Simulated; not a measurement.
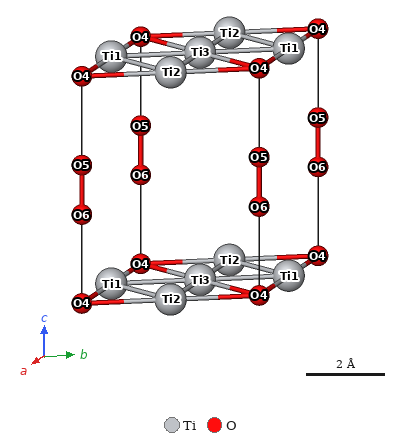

Fig. 1: The starting structure (ball-and-stick view of the cell of the calculation, seen slightly off an axis; atoms are numbered from 1 in the order of the input).

# Run report: TiO, geometry relaxation (part 1 of 2)

- system: TiO (P6/mmm, 6 atoms in the cell)
- method: DFT PBE, scalar-relativistic, plane waves, PAW, no spin polarisation

The structure was made by a generator, so it may or may not be a known phase. Figures and captions count atoms from 1; the log counts them from 0 in places.

What the program printed:
```
Engine: dft, x86_64-unknown-linux-gnu
Pseudopotentials: kind: paw
Pseudopotential: Ti, paw, valence charge 12, recommended cutoff 420 eV (normal), Ti.paw
Pseudopotential: O, paw, valence charge 6, recommended cutoff 420 eV (normal), O.paw
Functional definition: PBE
  parameter kappa = 0.804
  parameter beta = 0.06672455060314922
  exchange = pbe_x(kappa = kappa, mu = beta*pi^2/3)
  correlation = pbe_c(beta = beta)
Crystal: 6 atoms, lattice volume = 112.050 Å³
Basis set: ecut = 420 eV, 2211 PW (Γ), exchange–correlation on 64×64×90 points (8 copies of the dense FFT grid, shifted against one another)
Bands: 33, of which v1, the nominal top of the filled ones, is band 27 counted from 1 (26 counted from 0)
Symmetry: 24 space group operations
Space group: P6/mmm (ITA 191), of the structure as read, at distance tolerance 4.8e-5 Å
k-points: 76 of 864
Non-local potential: Ti, projectors of the file, l = 0: 3, l = 1: 2, l = 2: 3, l = 3: 1
Non-local potential: O, projectors of the file, l = 0: 2, l = 1: 2, l = 2: 1
PAW form: soft (Blöchl's): semilocal exchange-correlation on the pseudo side does not see the compensation charge
PAW one-centre angular grid: Ti, 590 points (default); XC on 64 Gauss nodes
PAW one-centre angular grid: O, 110 points (default); XC on 64 Gauss nodes
Initial density: superposition of atomic densities (neutral atoms: chi_scale 0, normalization atom), corrected by the library's trained network
Initial wavefunctions: pseudopotential atomic-orbital guess
Functional: x = pbe(κ = 0.804, μ = 0.2195149727645171), c = pbe(β = 0.06672455060314922)
SCF iter   1: F=—  HF=-9191.897733 eV  |F-HF|=—  |Δ(HF+E_count)|=         —  Δρ=2.80e-2  dr2=1.70e0  ethr=1.77e-3  ⟨swp⟩=4.8  Hψ=10055  notcnv=0
preconditioner: auto → LDOS  [metal: Δε(μ)=0.026 eV  Ē_g=6.364 eV  σ=0.100 eV  W_gap=0.14  n_scr=22 (ndim 8)  ℏωp=18.6 eV  f_vac=0.221  D(μ)=5.37/eV (n_scr^D=52)  β→1.0]
SCF iter   2: F=—  HF=-9192.064986 eV  |F-HF|=—  |Δ(HF+E_count)|=   1.67e-1  Δρ=5.75e-2  dr2=6.65e0  ethr=1.77e-3  ⟨swp⟩=2.0  Hψ=4465  notcnv=0  defer=43  recentre
SCF iter   3: F=—  HF=-9191.820711 eV  |F-HF|=—  |Δ(HF+E_count)|=   2.44e-1  Δρ=1.45e-2  dr2=4.89e-1  ethr=1.77e-3  ⟨swp⟩=2.1  Hψ=4281  notcnv=0  defer=45
SCF iter   4: F=—  HF=-9191.791667 eV  |F-HF|=—  |Δ(HF+E_count)|=   2.90e-2  Δρ=1.12e-3  dr2=1.63e-3  ethr=9.06e-4  ⟨swp⟩=1.6  Hψ=2822  notcnv=0  defer=47
SCF iter   5: F=—  HF=-9191.792036 eV  |F-HF|=—  |Δ(HF+E_count)|=   3.69e-4  Δρ=5.07e-4  dr2=4.13e-4  ethr=3.02e-6  ⟨swp⟩=2.1  Hψ=3807  notcnv=0  defer=52
SCF iter   6: F=—  HF=-9191.792152 eV  |F-HF|=—  |Δ(HF+E_count)|=   1.16e-4  Δρ=9.74e-5  dr2=1.58e-5  ethr=7.65e-7  ⟨swp⟩=2.0  Hψ=2950  notcnv=0  defer=52
SCF iter   7: F=—  HF=-9191.792031 eV  |F-HF|=—  |Δ(HF+E_count)|=   1.21e-4  Δρ=5.87e-5  dr2=7.62e-6  ethr=2.93e-8  ⟨swp⟩=2.0  Hψ=3575  notcnv=0  defer=53
SCF iter   8: F=—  HF=-9191.792032 eV  |F-HF|=—  |Δ(HF+E_count)|=   6.77e-7  Δρ=2.04e-5  dr2=5.49e-7  ethr=1.41e-8  ⟨swp⟩=2.0  Hψ=3167  notcnv=0  defer=53
SCF iter   9: F=-9191.792032 eV  HF=-9191.792032 eV  |F-HF|=2.13e-8  |Δ(HF+E_count)|=   4.74e-8  Δρ=6.88e-6  dr2=5.41e-8  ethr=1.85e-10  ⟨swp⟩=8.9  Hψ=9771  notcnv=0
SCF 1 converged in 9 iterations: F = -9191.792032 eV  dr2 = 5.41e-8
  greatest PAW one-centre occupation: 0.999 electrons in one spin orbital (limit 2), on the Ti atom at site 0 (counted from 0), in its partial waves of l = 0
relax step   1: F+E_penalty+E_count = -9191.79203181 eV  Δ(F+E_penalty+E_count) = +0.000e0 eV  max|allowed force component| = 9.884e-2 eV/Å  Δτ_max = 0.0000 Å  P = -0.169 GPa  Ω = 112.050 Å³  (9 SCF iters, dr2 threshold 1.00e-7 eV, accepted)
Crystal: 6 atoms, lattice volume = 112.570 Å³
Basis set: ecut = 420 eV, 2223 PW (Γ), exchange–correlation on 64×64×90 points (8 copies of the dense FFT grid, shifted against one another)
Initial density: handed on by an earlier stage of this run
Initial wavefunctions: those handed on with the density
iter 1 solved again at ethr=5.15e-5 eV; its pass at ethr=3.10e-3 eV (dr2=2.78e-2 eV) is discarded
SCF iter   1: F=—  HF=-9191.793625 eV  |F-HF|=—  |Δ(HF+E_count)|=         —  Δρ=3.58e-3  dr2=2.71e-2  ethr=5.15e-5  ⟨swp⟩=1.2  Hψ=12336  notcnv=0
preconditioner: auto → LDOS  [metal: Δε(μ)=0.014 eV  Ē_g=6.253 eV  σ=0.100 eV  W_gap=0.08  n_scr=22 (ndim 8)  ℏωp=18.5 eV  f_vac=0.215  D(μ)=5.34/eV (n_scr^D=52)  β→1.0]
SCF iter   2: F=—  HF=-9191.796190 eV  |F-HF|=—  |Δ(HF+E_count)|=   2.56e-3  Δρ=6.69e-3  dr2=8.71e-2  ethr=5.01e-5  ⟨swp⟩=2.0  Hψ=2844  notcnv=0  recentre
SCF iter   3: F=—  HF=-9191.792350 eV  |F-HF|=—  |Δ(HF+E_count)|=   3.84e-3  Δρ=1.03e-3  dr2=2.27e-3  ethr=5.01e-5  ⟨swp⟩=1.7  Hψ=2621  notcnv=0
SCF iter   4: F=—  HF=-9191.792211 eV  |F-HF|=—  |Δ(HF+E_count)|=   1.39e-4  Δρ=3.16e-4  dr2=1.35e-4  ethr=4.21e-6  ⟨swp⟩=1.8  Hψ=2848  notcnv=0
SCF iter   5: F=—  HF=-9191.792066 eV  |F-HF|=—  |Δ(HF+E_count)|=   1.44e-4  Δρ=9.36e-5  dr2=1.22e-5  ethr=2.49e-7  ⟨swp⟩=2.0  Hψ=3466  notcnv=0
SCF iter   6: F=—  HF=-9191.792067 eV  |F-HF|=—  |Δ(HF+E_count)|=   4.07e-7  Δρ=3.11e-5  dr2=1.38e-6  ethr=2.27e-8  ⟨swp⟩=2.0  Hψ=3319  notcnv=0
SCF iter   7: F=-9191.792067 eV  HF=-9191.792067 eV  |F-HF|=2.16e-7  |Δ(HF+E_count)|=   8.16e-8  Δρ=1.22e-5  dr2=2.69e-7  ethr=1.11e-9  ⟨swp⟩=4.9  Hψ=8523  notcnv=0
SCF 2 converged in 7 iterations: F = -9191.792067 eV  dr2 = 2.69e-7
  greatest PAW one-centre occupation: 0.999 electrons in one spin orbital (limit 2), on the Ti atom at site 2 (counted from 0), in its partial waves of l = 0
relax step   2: F+E_penalty+E_count = -9191.79206651 eV  Δ(F+E_penalty+E_count) = -3.470e-5 eV  max|allowed force component| = 8.758e-2 eV/Å  Δτ_max = 0.0047 Å  P = -0.180 GPa  Ω = 112.570 Å³  energy of the carried Pulay correction = -1.133e-3 eV  (7 SCF iters, dr2 threshold 6.00e-7 eV, accepted)
Crystal: 6 atoms, lattice volume = 112.338 Å³
iter 1 solved again at ethr=1.84e-5 eV; its pass at ethr=3.10e-3 eV (dr2=9.95e-3 eV) is discarded
SCF iter   1: F=—  HF=-9191.793436 eV  |F-HF|=—  |Δ(HF+E_count)|=         —  Δρ=2.00e-3  dr2=9.87e-3  ethr=1.84e-5  ⟨swp⟩=1.0  Hψ=10433  notcnv=0
preconditioner: auto → LDOS  [metal: Δε(μ)=0.005 eV  Ē_g=6.231 eV  σ=0.100 eV  W_gap=0.03  n_scr=22 (ndim 8)  ℏωp=18.5 eV  f_vac=0.213  D(μ)=5.46/eV (n_scr^D=52)  β→1.0]
SCF iter   2: F=—  HF=-9191.793624 eV  |F-HF|=—  |Δ(HF+E_count)|=   1.88e-4  Δρ=2.85e-3  dr2=1.55e-2  ethr=1.83e-5  ⟨swp⟩=1.8  Hψ=2614  notcnv=0
SCF iter   3: F=—  HF=-9191.792973 eV  |F-HF|=—  |Δ(HF+E_count)|=   6.51e-4  Δρ=9.86e-4  dr2=1.79e-3  ethr=1.83e-5  ⟨swp⟩=1.0  Hψ=2508  notcnv=0
SCF iter   4: F=—  HF=-9191.792903 eV  |F-HF|=—  |Δ(HF+E_count)|=   6.96e-5  Δρ=7.26e-5  dr2=9.22e-6  ethr=3.32e-6  ⟨swp⟩=1.0  Hψ=2510  notcnv=0
SCF iter   5: F=—  HF=-9191.792777 eV  |F-HF|=—  |Δ(HF+E_count)|=   1.26e-4  Δρ=2.28e-5  dr2=1.02e-6  ethr=1.71e-8  ⟨swp⟩=2.0  Hψ=3590  notcnv=0
SCF iter   6: F=-9191.792777 eV  HF=-9191.792777 eV  |F-HF|=1.02e-8  |Δ(HF+E_count)|=   1.05e-7  Δρ=6.68e-6  dr2=3.46e-8  ethr=8.88e-10  ⟨swp⟩=5.0  Hψ=9024  notcnv=0
SCF 3 converged in 6 iterations: F = -9191.792777 eV  dr2 = 3.46e-8
relax step   3: F+E_penalty+E_count = -9191.79277737 eV  Δ(F+E_penalty+E_count) = -7.109e-4 eV  max|allowed force component| = 6.447e-2 eV/Å  Δτ_max = 0.0008 Å  P = -0.093 GPa  Ω = 112.338 Å³  energy of the carried Pulay correction = -6.276e-4 eV  (6 SCF iters, dr2 threshold 4.79e-7 eV, accepted)
Crystal: 6 atoms, lattice volume = 112.311 Å³
iter 1 solved again at ethr=7.90e-6 eV; its pass at ethr=3.10e-3 eV (dr2=4.27e-3 eV) is discarded
SCF iter   1: F=—  HF=-9191.793228 eV  |F-HF|=—  |Δ(HF+E_count)|=         —  Δρ=1.19e-3  dr2=4.14e-3  ethr=7.90e-6  ⟨swp⟩=1.0  Hψ=10428  notcnv=0
preconditioner: auto → LDOS  [metal: Δε(μ)=0.011 eV  Ē_g=6.246 eV  σ=0.100 eV  W_gap=0.06  n_scr=22 (ndim 8)  ℏωp=18.5 eV  f_vac=0.213  D(μ)=5.45/eV (n_scr^D=52)  β→1.0]
SCF iter   2: F=—  HF=-9191.793258 eV  |F-HF|=—  |Δ(HF+E_count)|=   3.01e-5  Δρ=1.77e-3  dr2=6.25e-3  ethr=7.67e-6  ⟨swp⟩=1.9  Hψ=2621  notcnv=0
SCF iter   3: F=—  HF=-9191.792976 eV  |F-HF|=—  |Δ(HF+E_count)|=   2.82e-4  Δρ=8.53e-5  dr2=7.11e-6  ethr=7.67e-6  ⟨swp⟩=1.1  Hψ=2515  notcnv=0
SCF iter   4: F=—  HF=-9191.792852 eV  |F-HF|=—  |Δ(HF+E_count)|=   1.25e-4  Δρ=2.53e-5  dr2=6.71e-7  ethr=1.32e-8  ⟨swp⟩=2.0  Hψ=3618  notcnv=0
SCF iter   5: F=-9191.792852 eV  HF=-9191.792852 eV  |F-HF|=1.21e-7  |Δ(HF+E_count)|=   4.16e-7  Δρ=1.60e-5  dr2=2.13e-7  ethr=4.81e-10  ⟨swp⟩=6.0  Hψ=10161  notcnv=0
SCF 4 converged in 5 iterations: F = -9191.792852 eV  dr2 = 2.13e-7
relax step   4: F+E_penalty+E_count = -9191.79285187 eV  Δ(F+E_penalty+E_count) = -7.450e-5 eV  max|allowed force component| = 5.968e-2 eV/Å  Δτ_max = 0.0018 Å  P = +0.007 GPa  Ω = 112.311 Å³  energy of the carried Pulay correction = -5.681e-4 eV  (5 SCF iters, dr2 threshold 2.60e-7 eV, accepted)
Crystal: 6 atoms, lattice volume = 112.248 Å³
iter 1 solved again at ethr=5.80e-8 eV; its pass at ethr=3.10e-3 eV (dr2=3.13e-5 eV) is discarded
SCF iter   1: F=—  HF=-9191.793179 eV  |F-HF|=—  |Δ(HF+E_count)|=         —  Δρ=2.33e-4  dr2=2.88e-5  ethr=5.80e-8  ⟨swp⟩=2.7  Hψ=12530  notcnv=0
preconditioner: auto → LDOS  [metal: Δε(μ)=0.012 eV  Ē_g=6.248 eV  σ=0.100 eV  W_gap=0.07  n_scr=22 (ndim 8)  ℏωp=18.5 eV  f_vac=0.213  D(μ)=5.39/eV (n_scr^D=52)  β→1.0]
SCF iter   2: F=—  HF=-9191.793052 eV  |F-HF|=—  |Δ(HF+E_count)|=   1.27e-4  Δρ=1.30e-4  dr2=1.92e-5  ethr=5.34e-8  ⟨swp⟩=2.0  Hψ=3662  notcnv=0
SCF iter   3: F=—  HF=-9191.793051 eV  |F-HF|=—  |Δ(HF+E_count)|=   1.38e-6  Δρ=6.67e-5  dr2=9.08e-6  ethr=3.56e-8  ⟨swp⟩=2.0  Hψ=3267  notcnv=0
SCF iter   4: F=—  HF=-9191.793050 eV  |F-HF|=—  |Δ(HF+E_count)|=   2.63e-7  Δρ=2.46e-5  dr2=1.07e-6  ethr=1.68e-8  ⟨swp⟩=1.0  Hψ=2508  notcnv=0
SCF iter   5: F=-9191.793050 eV  HF=-9191.793050 eV  |F-HF|=1.01e-7  |Δ(HF+E_count)|=   4.23e-8  Δρ=7.84e-6  dr2=1.30e-7  ethr=4.12e-10  ⟨swp⟩=3.0  Hψ=8369  notcnv=0
SCF 5 converged in 5 iterations: F = -9191.793050 eV  dr2 = 1.30e-7
relax step   5: F+E_penalty+E_count = -9191.79305035 eV  Δ(F+E_penalty+E_count) = -1.985e-4 eV  max|allowed force component| = 2.990e-4 eV/Å  Δτ_max = 0.0010 Å  P = -0.003 GPa  Ω = 112.248 Å³  energy of the carried Pulay correction = -4.309e-4 eV  (5 SCF iters, dr2 threshold 2.23e-7 eV, accepted)
Initial wavefunctions: pseudopotential atomic-orbital guess (no wavefunctions were taken with the density)
iter 1 solved again at ethr=1.86e-7 eV; its pass at ethr=3.10e-3 eV (dr2=1.00e-4 eV) is discarded
SCF iter   1: F=—  HF=-9191.793321 eV  |F-HF|=—  |Δ(HF+E_count)|=         —  Δρ=3.43e-5  dr2=2.26e-7  ethr=1.86e-7  ⟨swp⟩=3.6  Hψ=16999  notcnv=0
preconditioner: auto → LDOS  [metal: Δε(μ)=0.012 eV  Ē_g=6.249 eV  σ=0.100 eV  W_gap=0.07  n_scr=22 (ndim 8)  ℏωp=18.5 eV  f_vac=0.213  D(μ)=5.39/eV (n_scr^D=52)  β→1.0]
SCF iter   2: F=—  HF=-9191.793228 eV  |F-HF|=—  |Δ(HF+E_count)|=   9.34e-5  Δρ=1.56e-5  dr2=2.31e-7  ethr=4.19e-10  ⟨swp⟩=2.9  Hψ=4179  notcnv=0
SCF iter   3: F=—  HF=-9191.793228 eV  |F-HF|=—  |Δ(HF+E_count)|=   1.43e-7  Δρ=4.08e-6  dr2=1.91e-8  ethr=4.19e-10  ⟨swp⟩=2.0  Hψ=3254  notcnv=0
SCF iter   4: F=—  HF=-9191.793228 eV  |F-HF|=—  |Δ(HF+E_count)|=   1.36e-7  Δρ=1.50e-6  dr2=2.65e-9  ethr=3.54e-11  ⟨swp⟩=2.0  Hψ=3352  notcnv=0
SCF iter   5: F=—  HF=-9191.793228 eV  |F-HF|=—  |Δ(HF+E_count)|=   3.44e-9  Δρ=9.66e-7  dr2=1.94e-9  ethr=4.91e-12  ⟨swp⟩=2.0  Hψ=3514  notcnv=0
SCF iter   6: F=-9191.793228 eV  HF=-9191.793228 eV  |F-HF|=2.22e-10  |Δ(HF+E_count)|=  1.58e-10  Δρ=1.73e-7  dr2=4.57e-11  ethr=1.00e-12  ⟨swp⟩=4.3  Hψ=9183  notcnv=0
SCF 6 converged in 6 iterations: F = -9191.793228 eV  dr2 = 4.57e-11
relax step   6: F+E_penalty+E_count = -9191.79322764 eV  Δ(F+E_penalty+E_count) = -1.773e-4 eV  max|allowed force component| = 1.772e-4 eV/Å  Δτ_max = 0.0000 Å  P = +0.001 GPa  Ω = 112.248 Å³  stress off target by 4.39e-2 GPa  SCF on the basis re-selected at this cell (its energy is not comparable with the rows above)  (6 SCF iters)
```

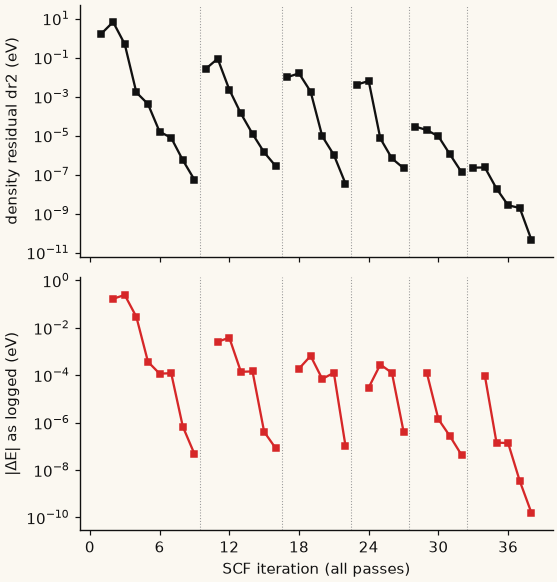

Fig. 2: Convergence of the self-consistent field: density residual dr2 and size of the energy change against the SCF iteration. The dotted lines part the SCF passes of the relaxation: geometry steps, rejected trials and re-solves on a re-selected basis. The 6 passes take 5 to 9 iterations each, 38 in all.

Time and hardware: the PBE cell relaxation behind this (6 atoms in its input) took 51 s of wall time on one thread of Intel Xeon Platinum 8488C (Sapphire Rapids), with a peak memory of 0.57 GiB. Launch command: `dft run input.yaml --threads 1 --pin off --max-ram 2560MiB --backend cpu --events-out ev --progress --plain --runs-dir out`. The host was shared with other jobs. The program was a development build.
